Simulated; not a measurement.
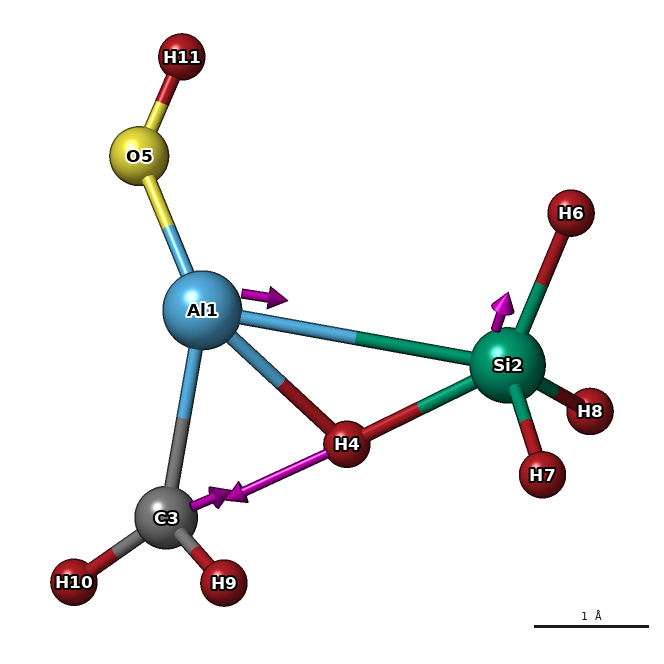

Arrows show the forces on the atoms, 0.7 Å of arrow for 1 eV/Å; forces under a tenth of the largest aren't drawn. Level of theory: PBE0-D4/def2-SVP.

On which atom is the force largest, and how large is it?

Answer. On H4: 1.44 eV/Å.

Along which bond is the force strongest?

Answer. Si2–H4, now 1.691 Å: the forces push its atoms apart, so a first step downhill lengthens it.

List the force components in the frame of the picture (x right, y up, z towards the viewer), in eV/Å.

| atom | Fx | Fy | Fz |
| --- | --- | --- | --- |
| Al1 | 0.60 | −0.09 | 0.00 |
| Si2 | 0.16 | 0.48 | 0.29 |
| C3 | 0.52 | 0.22 | −0.17 |
| H4 | −1.30 | −0.60 | −0.18 |
| O5 | 0.01 | 0.00 | 0.01 |
| H6 | 0.00 | 0.00 | 0.00 |
| H7 | 0.01 | 0.00 | 0.00 |
| H8 | −0.02 | 0.01 | 0.03 |
| H9 | 0.01 | −0.02 | 0.01 |
| H10 | 0.02 | 0.01 | 0.01 |
| H11 | −0.01 | −0.01 | 0.00 |

The PBE0-D4/def2-SVP run behind this (11 atoms in its input) needed 58 s of wall time on 4 threads of Arm Neoverse V1. Command: `dft run in.yaml --threads 4 --pin off --events-out ev --progress --plain --max-ram 9574MiB`. The host was shared with other jobs. The program was a development build.
